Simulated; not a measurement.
C2HF3Zr (SMILES C#[C][Zr]([F])([F])[F])

Input

```
crystal:
  periodic: [false, false, false]
  atoms:
    - {symbol: C, position_ang: [1.995783, -0.971577, 0.922005]}
    - {symbol: C, position_ang: [1.041408, -0.446339, 0.359412]}
    - {symbol: F, position_ang: [-1.851065, -0.862242, -1.211754]}
    - {symbol: F, position_ang: [-0.026901, 1.468142, -2.130945]}
    - {symbol: F, position_ang: [-1.523253, 1.647099, 0.576805]}
    - {symbol: Zr, position_ang: [-0.653689, 0.486742, -0.639211]}
    - {symbol: H, position_ang: [2.834588, -1.433218, 1.416491]}
basis:
  gaussian: {orbitals: def2-TZVPD}
hamiltonian: {xc: {name: PBE0}}
output: {forces: true, orbitals: {seedname: orbitals}}
```

Command:

```sh
dft run input.yaml --threads 2 --pin off --max-ram 5220MiB --events-out events.jsonl --progress --plain --runs-dir runs
```

Geometry: PBE0-D4/def2-SVP; core potentials replace the inner electrons of Zr.

These are results of an electronic-structure code, isolated molecule in a Gaussian basis; Kohn-Sham density functional theory, functional PBE0, not measurements.

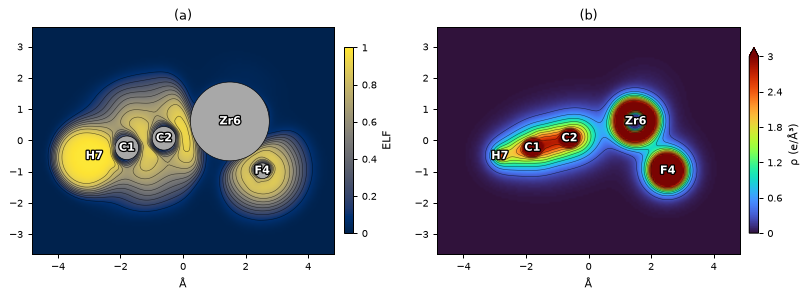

Figure 1. (a) electron localisation function; (b) electron density on the plane of atoms C2, Zr6 and F4. Grey discs cover the atomic cores in the ELF map.

What do the fields say about this system?

The plane passes through C, F, Zr and H nuclei.
C–C (1.23 Å): ρ is about 2.8 e/Å³ halfway; the ELF peaks at about 0.85 between the atoms (a multiple bond).
Zr–F (1.89 Å): ρ at the midpoint is about 0.99 e/Å³; the ELF peaks at about 0.85 in the valence shell of F, 0.5 Å from its nucleus, and drops to about 0.25 between the two atoms.
C–Zr (2.18 Å): the density is about 0.69 e/Å³ at the midpoint; the ELF peaks at about 0.95 in the valence shell of C, 0.7 Å from its nucleus, and is about 0.40 at the midpoint.
C–H (1.08 Å): ρ at the midpoint is about 2.1 e/Å³; the ELF climbs to about 1 towards the hydrogen, as it does in any bond to H (a covalent bond by its length).

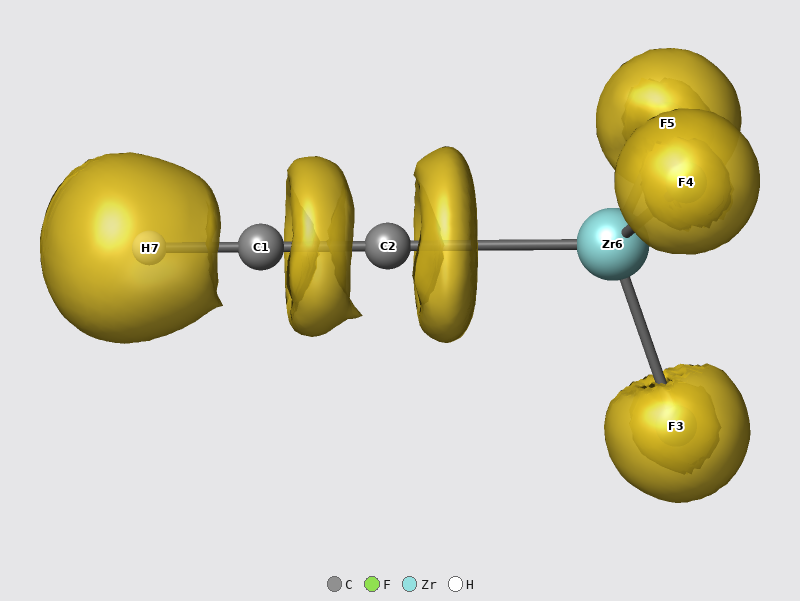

Figure 2. Isosurface of the ELF at 0.8 (yellow), seen across its widest extent. Core shells and regions of very low density are left out.

Describe the localisation domains.

The ELF exceeds this value in one region between bonded C–C atoms (shared pairs), one region around a hydrogen nucleus, one lobe of the valence shell of C pointing towards Zr and three regions wrapped around F (the valence shell of each).

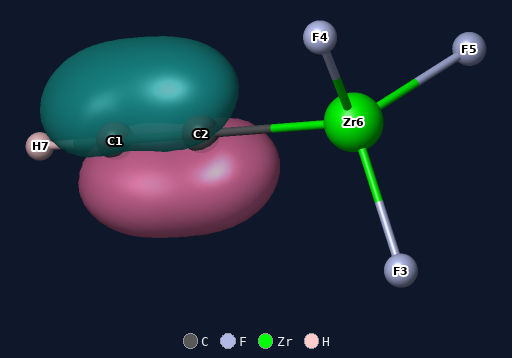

Figure 3. The HOMO at ±0.2 Å⁻³ᐟ² (teal and pink are the two phases), seen at a tilt.

Describe this orbital and give its energy.

By Hirshfeld shares it lies mainly on C2 (about 45 %) and C1 (about 45 %); π-bonding across C2–C1. It is one of a degenerate set, so its orientation is arbitrary. Its energy is −8.68 eV.

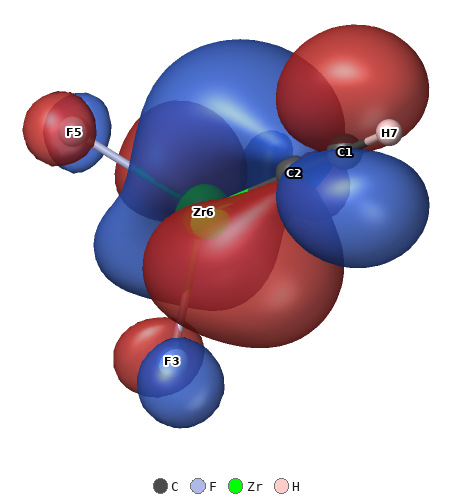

Figure 4. The LUMO at ±0.08 Å⁻³ᐟ² (blue and red are the two phases), seen at an oblique angle.

What is the character of this orbital?

It lies mainly on Zr6 (about 60 %), C1 (about 15 %) and C2 (about 10 %). It is one of a degenerate set, so its orientation is arbitrary. Its energy is −2.12 eV.

Cost: the run behind this (7 atoms in its input) took 10 s of wall time on 2 threads of Arm Neoverse V1. The host was shared, so the time is rough. The program was a development build.
